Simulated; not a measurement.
# Stretching the linear Fe chain, part 2 of 3

Aim: how do moment and conductance of the linear Fe chain follow its length?

DFT PBEsol, plane waves, PAW; relaxation of a chain's period (the session's first sound run).

So far, absolute moment (μB): step 2 (the relaxed wire) 3.30.

### Step 3. At a set period, period over the relaxed period 0.88, k-mesh 1×1×41

This step: DFT PBEsol, plane waves, PAW; channels and complex bands of a perfect chain.

The period is set to 0.88 times the relaxed one: shorter bonds widen the bands.

The cell differs from the one that the last finished run ended in (c 2.223 → 1.956 Å).

Contents of input.yaml:

```yaml
crystal:
  lattice:
    - [7.5, 0.0, 0.0]
    - [0.0, 7.5, 0.0]
    - [0.0, 0.0, 1.9564388065]
  atoms:
    - { symbol: Fe, position: [0.5, 0.5, 0.0], spin: 2.91 }
magnetization:
  spin_polarized: true
kpoints:
  mp_grid: { grid: [1, 1, 41] }
scf:
  occupations: { method: fermi_dirac, width: 0.05 }
hamiltonian:
  xc: pbesol
output:
  transmission:
    e_range: [-2, 2]
    de: 0.035
    kmesh: [1, 1]
    reduced_basis: true
    leads: [[0, 0]]
  stress: true
```

Run with:

```
dft run input.yaml --threads 4 --pin off --max-ram 8192MiB --backend cpu --events-out ev --progress --plain --runs-dir out
```

Numbers of over 12 decimals in the logs are rounded to 6 here.

The program printed:

```text
[...]
Crystal: 1 atoms, lattice volume = 110.050 Å³
Basis set: ecut = 420 eV, 2119 PW (Γ)
Bands: 14, of which v1, the nominal top of the filled ones, is band 8 counted from 1 (7 counted from 0)
Symmetry: 16 space group operations
[...]
k-points: 21 of 41
[...]
Starting moments: Σ|m| = 2.91 μB on 1 of 1 site
[...]
SCF iter   1: F=—  HF=-4443.452828 eV  |F-HF|=—  |Δ(HF+E_count)|=         —  Δρ=3.21e-2 (↑1.90e-2 ↓3.21e-2)  dr2=9.56e-1  dr2_m=5.86e-1  M=2.370 μB ∫|m|=2.375 μB  β_m=0.30  ethr=3.10e-3  ⟨swp⟩=5.5  Hψ=3379  notcnv=0
[...]
SCF iter  10: F=-4444.916407 eV  HF=-4444.916407 eV  |F-HF|=2.91e-11  |Δ(HF+E_count)|=   6.38e-9  Δρ=3.26e-7 (↑3.26e-7 ↓2.85e-7)  dr2=1.08e-10  dr2_m=4.26e-11  M=2.005 μB ∫|m|=2.011 μB  ethr=1.16e-11  ⟨swp⟩=3.9  Hψ=2339  notcnv=0
SCF 1 converged in 10 iterations: F = -4444.916407 eV  dr2 = 1.08e-10
[...]
transmission: 6 of 36 steps passed
transmission: 9 of 36 steps passed
[...]
transmission: 36 of 36 steps passed
SCF converged after 10 iterations
Magnetization: 2.0052 μB (9.0026 up, 6.9974 down)
Absolute magnetization: 2.0111 μB (∫|ρ↑−ρ↓|, with the PAW one-centre terms)
[...]
Per-site moments (μB) at R_I (Å): [(1.661925, 0.807031)]
Free energy (F): -4444.916407 eV
[...]
Internal energy: -4444.898849 eV  (E = F + TS)
E sigma→0 (E₀):  -4444.907628 eV
Entropy (-TS):   -0.017558 eV (-17.558 meV/atom)
Fermi energy:    -2.165095 eV
[...]
--- Stress (GPa, compression-positive) ---
       -0.140357       0.000000       0.000000
        0.000000      -0.140357       0.000000
        0.000000       0.000000       2.553202
  P = ⅓ Tr σ = 0.7575 GPa (7.575 kbar)
--- Band table (eV; the first three rows and the last of 42) ---
  k-point 0 ↑: bands = [... 4 lower, -7.6430, -4.7010, -4.5475, -4.5474, -1.4258, -1.4258, -0.4932, -0.4932, ... 2 higher]
  k-point 1 ↑: bands = [... 4 lower, -7.6037, -4.6825, -4.5406, -4.5405, -1.5246, -1.5246, -0.3988, -0.3988, ... 2 higher]
  k-point 2 ↑: bands = [... 4 lower, -7.4858, -4.6272, -4.5200, -4.5198, -1.7548, -1.7548, -0.1807, -0.1807, ... 2 higher]
  k-point 20 ↓: bands = [... 4 lower, -4.9838, -4.9838, -1.0439, -1.0401, -0.0288, 4.0666, 8.9380, 9.7906, ... 2 higher]
--- Transmission ---
  basis      : 497 plane waves across, 3 finite elements along
  points     : 1, standing for a mesh of 1 x 1
  filling    : by the input's occupations and mesh, since the crystals that have channels conduct as metals do. If one of these is a semiconductor, that mesh has misplaced its level
  energies   : 115 from -2.000000 to 1.990000 eV about the Fermi level, 0.035000 eV apart; the leads are filled to 0.000000 eV, and channels, transmission and decay are at -0.005000 eV
  crystal 0  : Fe1, at the sites [0, 0], period 1.9564 Å: whole cells are its period
    offset         : up to 0.0000 Å between an atom of the period and one for which it stands
    filled         : 4.8 meV over the level at which it is neutral
    channels       : 4.000000e0 up, 6.000000e0 down
    conductance    : 6.8872e14 S/m² at 300 K; may be off by some 0.0 % by where its bands' edges are placed, 0.0 % from the distance to neutral
```

The job ended after 22 s (4 threads of Arm Neoverse V2, shared host; peak memory 0.46 GiB).

Numbers from this step:

- energy at zero smearing: -4444.9076 eV
- total moment: 2.005 μB
- absolute moment: 2.011 μB
- channels at the energy nearest the Fermi level, spin up: 4
- channels at the energy nearest the Fermi level, spin down: 6
- conductance of the lead as this run defines it: 5.000 G₀
- band gap: 0 eV

Table of open channels of the lead by energy, zero at the Fermi level:

| energy (eV) | spin up | spin down |
| --- | --- | --- |
| -2.000 | 6 | 3 |
| -1.510 | 6 | 4 |
| -0.985 | 4 | 4 |
| -0.495 | 4 | 4 |
| -0.005 | 4 | 6 |
| 0.485 | 4 | 6 |
| 1.010 | 1 | 6 |
| 1.500 | 1 | 4 |

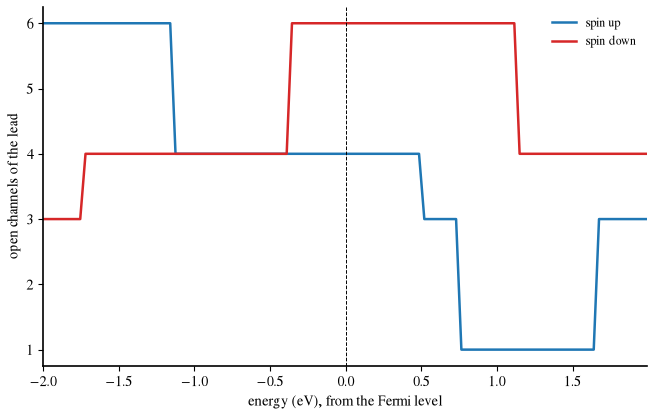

Open channels of the lead against energy.

Site moment by atom:

| atom | site moment (μB) |
| --- | --- |
| Fe1 | 1.66 |

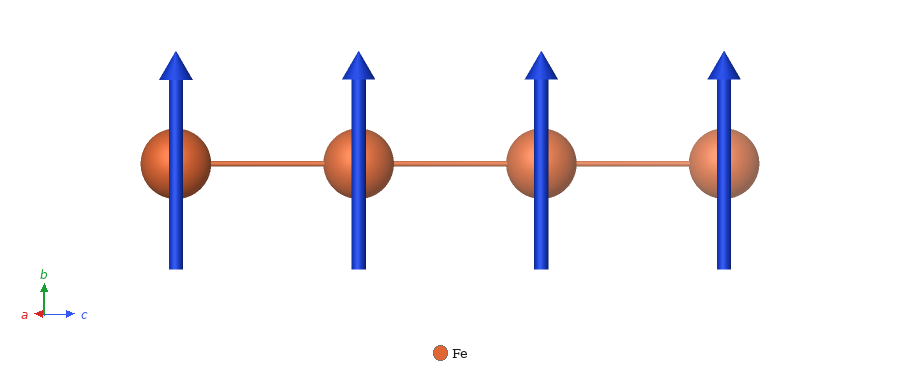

Site moment as arrows, the longest 1.66 μB. Up and down stand for the sign. Arrows give size and sign along the axis of quantisation, drawn up and down the page. 1×1×3 cells are drawn. Some periodic images of atoms are drawn too.

At the computed energy nearest the Fermi level there are 4 spin-up and 6 spin-down channels, and the thermal average gives 5.00 G₀.

### Step 4. At a set period, period over the relaxed period 0.92, k-mesh 1×1×40

The period is set to 0.92 times the relaxed one: shorter bonds widen the bands.

The cell differs from the one that the last finished run ended in (c 1.956 → 2.045 Å).

Changes to input.yaml since step 3:

```diff
@@ -4,3 +4,3 @@
     - [0.0, 7.5, 0.0]
-    - [0.0, 0.0, 1.9564388065]
+    - [0.0, 0.0, 2.0453678432]
   atoms:
@@ -10,3 +10,3 @@
 kpoints:
-  mp_grid: { grid: [1, 1, 41] }
+  mp_grid: { grid: [1, 1, 40] }
 scf:
```

The program printed:

```text
[...]
Crystal: 1 atoms, lattice volume = 115.052 Å³
Basis set: ecut = 420 eV, 2247 PW (Γ)
Bands: 14, of which v1, the nominal top of the filled ones, is band 8 counted from 1 (7 counted from 0)
Symmetry: 16 space group operations
[...]
k-points: 21 of 40
[...]
Starting moments: Σ|m| = 2.91 μB on 1 of 1 site
[...]
--- Transmission ---
  basis      : 497 plane waves across, 3 finite elements along
  points     : 1, standing for a mesh of 1 x 1
[...]
crystal 0  : Fe1, at the sites [0, 0], period 2.0454 Å: whole cells are its period
[...]
filled         : 2.2 meV under the level at which it is neutral
    channels       : 1.000000e0 up, 5.000000e0 down
[...]
[key lines of the parts left out:]
SCF converged after 13 iterations
Magnetization: 3.1728 μB (9.5864 up, 6.4136 down)
Free energy (F): -4445.012898 eV
Fermi energy:    -1.942836 eV
P = ⅓ Tr σ = 1.6987 GPa (16.987 kbar)
```

Wall time 23 s (4 threads); peak memory 0.47 GiB.

At the computed energy nearest the Fermi level there are 1 spin-up and 5 spin-down channels, and the thermal average gives 3.21 G₀.

Between step 3 and this run (period over the relaxed period 0.92 and k-mesh 1×1×40) the value for the conductance of the lead as this run defines it moves from 5.00 G₀ to 3.21 G₀ (-36 %).

### Step 5. At a set period, period over the relaxed period 0.96, k-mesh 1×1×38

The period is set to 0.96 times the relaxed one: shorter bonds widen the bands.

The cell differs from the one that the last finished run ended in (c 2.045 → 2.134 Å).

Changes to input.yaml since step 4:

```diff
@@ -4,3 +4,3 @@
     - [0.0, 7.5, 0.0]
-    - [0.0, 0.0, 2.0453678432]
+    - [0.0, 0.0, 2.1342968799]
   atoms:
@@ -10,3 +10,3 @@
 kpoints:
-  mp_grid: { grid: [1, 1, 40] }
+  mp_grid: { grid: [1, 1, 38] }
 scf:
```

The program printed:

```text
[...]
Crystal: 1 atoms, lattice volume = 120.054 Å³
Basis set: ecut = 420 eV, 2351 PW (Γ)
Bands: 14, of which v1, the nominal top of the filled ones, is band 8 counted from 1 (7 counted from 0)
Symmetry: 16 space group operations
[...]
k-points: 20 of 38
[...]
Starting moments: Σ|m| = 2.91 μB on 1 of 1 site
[...]
--- Transmission ---
  basis      : 497 plane waves across, 3 finite elements along
  points     : 1, standing for a mesh of 1 x 1
[...]
crystal 0  : Fe1, at the sites [0, 0], period 2.1343 Å: whole cells are its period
[...]
filled         : 3.6 meV over the level at which it is neutral
    channels       : 1.000000e0 up, 5.000000e0 down
[...]
[key lines of the parts left out:]
SCF converged after 13 iterations
Magnetization: 3.2552 μB (9.6276 up, 6.3724 down)
Free energy (F): -4445.136192 eV
Fermi energy:    -1.912674 eV
P = ⅓ Tr σ = 0.6893 GPa (6.893 kbar)
```

The job ended after 23 s (4 threads; peak memory 0.46 GiB).

At the computed energy nearest the Fermi level there are 1 spin-up and 5 spin-down channels, and the thermal average gives 3.01 G₀.

Between step 3 and this run (period over the relaxed period 0.96 and k-mesh 1×1×38) the value for the conductance of the lead as this run defines it moves from 5.00 G₀ to 3.01 G₀ (-40 %).

### Step 6. At a set period, period over the relaxed period 1, k-mesh 1×1×36

The period is set to 1.0 times the relaxed one, as the point of reference.

Changes to input.yaml since step 5:

```diff
@@ -4,3 +4,3 @@
     - [0.0, 7.5, 0.0]
-    - [0.0, 0.0, 2.1342968799]
+    - [0.0, 0.0, 2.2232259165]
   atoms:
@@ -10,3 +10,3 @@
 kpoints:
-  mp_grid: { grid: [1, 1, 38] }
+  mp_grid: { grid: [1, 1, 36] }
 scf:
```

The program printed:

```text
[...]
Crystal: 1 atoms, lattice volume = 125.056 Å³
Basis set: ecut = 420 eV, 2463 PW (Γ)
Bands: 14, of which v1, the nominal top of the filled ones, is band 8 counted from 1 (7 counted from 0)
Symmetry: 16 space group operations
[...]
k-points: 19 of 36
[...]
Starting moments: Σ|m| = 2.91 μB on 1 of 1 site
[...]
--- Transmission ---
  basis      : 497 plane waves across, 3 finite elements along
  points     : 1, standing for a mesh of 1 x 1
[...]
crystal 0  : Fe1, at the sites [0, 0], period 2.2232 Å: whole cells are its period
[...]
filled         : 7.0 meV over the level at which it is neutral
    channels       : 1.000000e0 up, 5.000000e0 down
[...]
[key lines of the parts left out:]
SCF converged after 12 iterations
Magnetization: 3.2850 μB (9.6425 up, 6.3575 down)
Free energy (F): -4445.176261 eV
Fermi energy:    -1.922464 eV
P = ⅓ Tr σ = -0.0873 GPa (-0.873 kbar)
```

Wall time 22 s (4 threads); peak memory 0.45 GiB; 69 s of CPU time.

At the computed energy nearest the Fermi level there are 1 spin-up and 5 spin-down channels, and the thermal average gives 3.00 G₀.

For the conductance of the lead as this run defines it, step 3 gave 5.00 G₀; this run, with period over the relaxed period 1 and k-mesh 1×1×36, gives 3.00 G₀ (-40 %).

### Step 7. At a set period, period over the relaxed period 1.04, k-mesh 1×1×35

The period is set to 1.04 times the relaxed one: longer bonds narrow the bands.

The cell differs from the one that the last finished run ended in (c 2.223 → 2.312 Å).

Changes to input.yaml since step 6:

```diff
@@ -4,3 +4,3 @@
     - [0.0, 7.5, 0.0]
-    - [0.0, 0.0, 2.2232259165]
+    - [0.0, 0.0, 2.3121549532]
   atoms:
@@ -10,3 +10,3 @@
 kpoints:
-  mp_grid: { grid: [1, 1, 36] }
+  mp_grid: { grid: [1, 1, 35] }
 scf:
```

The program printed:

```text
[...]
Crystal: 1 atoms, lattice volume = 130.059 Å³
Basis set: ecut = 420 eV, 2527 PW (Γ)
Bands: 14, of which v1, the nominal top of the filled ones, is band 8 counted from 1 (7 counted from 0)
Symmetry: 16 space group operations
[...]
k-points: 18 of 35
[...]
Starting moments: Σ|m| = 2.91 μB on 1 of 1 site
[...]
--- Transmission ---
  basis      : 497 plane waves across, 3 finite elements along
  points     : 1, standing for a mesh of 1 x 1
[...]
crystal 0  : Fe1, at the sites [0, 0], period 2.3122 Å: whole cells are its period
[...]
filled         : 9.4 meV over the level at which it is neutral
    channels       : 1.000000e0 up, 5.000000e0 down
[...]
[key lines of the parts left out:]
SCF converged after 10 iterations
Magnetization: 3.3321 μB (9.6660 up, 6.3340 down)
Free energy (F): -4445.154947 eV
Fermi energy:    -1.934756 eV
P = ⅓ Tr σ = -0.6219 GPa (-6.219 kbar)
```

Elapsed: 19 s, on 4 threads; peak memory 0.46 GiB.

At the computed energy nearest the Fermi level there are 1 spin-up and 5 spin-down channels, and the thermal average gives 3.00 G₀. The change of length costs 0.022 eV a cell and leaves an absolute moment of 3.35 μB a cell.

For the conductance of the lead as this run defines it, step 3 gave 5.00 G₀; this run, with period over the relaxed period 1.04 and k-mesh 1×1×35, gives 3.00 G₀ (-40 %).

### Step 8. The chain at a fixed length, period over the relaxed period 1.08, k-mesh 1×1×34

The period is set to 1.08 times the relaxed one: longer bonds narrow the bands.

The cell differs from the one that the last finished run ended in (c 2.312 → 2.401 Å).

Changes to input.yaml since step 7:

```diff
@@ -4,3 +4,3 @@
     - [0.0, 7.5, 0.0]
-    - [0.0, 0.0, 2.3121549532]
+    - [0.0, 0.0, 2.4010839899]
   atoms:
@@ -10,3 +10,3 @@
 kpoints:
-  mp_grid: { grid: [1, 1, 35] }
+  mp_grid: { grid: [1, 1, 34] }
 scf:
```

The program printed:

```text
[...]
Crystal: 1 atoms, lattice volume = 135.061 Å³
Basis set: ecut = 420 eV, 2617 PW (Γ)
Bands: 14, of which v1, the nominal top of the filled ones, is band 8 counted from 1 (7 counted from 0)
Symmetry: 16 space group operations
[...]
k-points: 18 of 34
[...]
Starting moments: Σ|m| = 2.91 μB on 1 of 1 site
[...]
--- Transmission ---
  basis      : 497 plane waves across, 3 finite elements along
  points     : 1, standing for a mesh of 1 x 1
[...]
crystal 0  : Fe1, at the sites [0, 0], period 2.4011 Å: whole cells are its period
[...]
filled         : 9.2 meV over the level at which it is neutral
    channels       : 1.000000e0 up, 5.000000e0 down
[...]
[key lines of the parts left out:]
SCF converged after 11 iterations
Magnetization: 3.3725 μB (9.6863 up, 6.3137 down)
Free energy (F): -4445.092631 eV
Fermi energy:    -1.954823 eV
P = ⅓ Tr σ = -0.9783 GPa (-9.783 kbar)
```

It took 23 s on 4 threads; peak memory 0.49 GiB; 77 s of CPU time.

At the computed energy nearest the Fermi level there are 1 spin-up and 5 spin-down channels, and the thermal average gives 3.00 G₀. The change of length costs 0.086 eV a cell and leaves an absolute moment of 3.39 μB a cell.

Between step 3 and this run (period over the relaxed period 1.08 and k-mesh 1×1×34) the value for the conductance of the lead as this run defines it moves from 5.00 G₀ to 3.00 G₀ (-40 %).

### Step 9. The chain at a fixed length, period over the relaxed period 1.13, k-mesh 1×1×32

The period is set to 1.13 times the relaxed one: longer bonds narrow the bands.

The cell differs from the one that the last finished run ended in (c 2.401 → 2.512 Å).

Changes to input.yaml since step 8:

```diff
@@ -4,3 +4,3 @@
     - [0.0, 7.5, 0.0]
-    - [0.0, 0.0, 2.4010839899]
+    - [0.0, 0.0, 2.5122452857]
   atoms:
@@ -10,3 +10,3 @@
 kpoints:
-  mp_grid: { grid: [1, 1, 34] }
+  mp_grid: { grid: [1, 1, 32] }
 scf:
```

The program printed:

```text
[...]
Crystal: 1 atoms, lattice volume = 141.314 Å³
Basis set: ecut = 420 eV, 2769 PW (Γ)
Bands: 14, of which v1, the nominal top of the filled ones, is band 8 counted from 1 (7 counted from 0)
Symmetry: 16 space group operations
[...]
k-points: 17 of 32
[...]
Starting moments: Σ|m| = 2.91 μB on 1 of 1 site
[...]
--- Transmission ---
  basis      : 497 plane waves across, 4 finite elements along
  points     : 1, standing for a mesh of 1 x 1
[...]
crystal 0  : Fe1, at the sites [0, 0], period 2.5122 Å: whole cells are its period
[...]
filled         : 0.1 meV under the level at which it is neutral
    channels       : 1.000000e0 up, 5.000000e0 down
[...]
[key lines of the parts left out:]
SCF converged after 11 iterations
Magnetization: 3.4372 μB (9.7186 up, 6.2814 down)
Free energy (F): -4444.978069 eV
Fermi energy:    -2.012963 eV
P = ⅓ Tr σ = -1.2082 GPa (-12.082 kbar)
```

Run time: 25 s. Hardware: 4 threads; peak memory 0.52 GiB; 89 s of CPU time.

At the computed energy nearest the Fermi level there are 1 spin-up and 5 spin-down channels, and the thermal average gives 2.99 G₀. The change of length costs 0.202 eV a cell and leaves an absolute moment of 3.46 μB a cell.

For the conductance of the lead as this run defines it, step 3 gave 5.00 G₀; this run, with period over the relaxed period 1.13 and k-mesh 1×1×32, gives 2.99 G₀ (-40 %).

(Continued in part 3 of 3.)

[Logs are printed without paths, hosts, clocks, repeated set-up lines and the standing remarks that a program may print on its own settings, such as how far it seeks lower states.]

[Hosts, paths, dates, database ids (printed as entryN), source tags and the programs' standing remarks are cut or masked in the printed files.]
